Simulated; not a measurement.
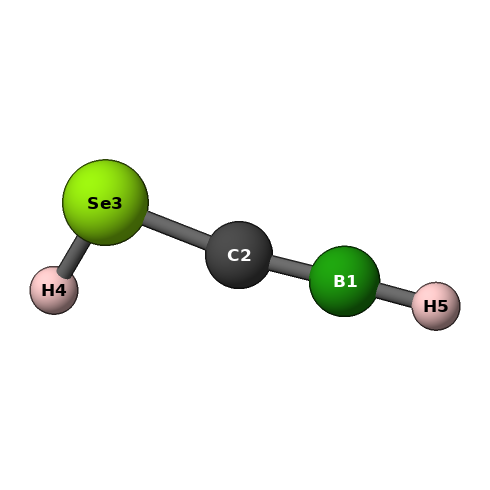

The questions are on Mulliken charges. State: neutral, doublet. The geometry was computed by an optimisation with PBE0-D4/def2-TZVP. No frequency run is at hand to confirm it as a minimum. Level of theory: UKS PBE0-D4/def2-TZVP.

Give the Mulliken charges atom by atom.

```tsv
atom	value (e)
B1	−0.30
C2	0.00
Se3	0.10
H4	0.12
H5	0.08
```

Mulliken values depend strongly on the basis set and can even reverse the polarity of a bond.

Timing: the PBE0-D4/def2-TZVP run behind this (5 atoms in its input) took 26 s of wall time on 2 threads of Arm Neoverse V1. The host was shared, so the time is rough. The program was a development build.
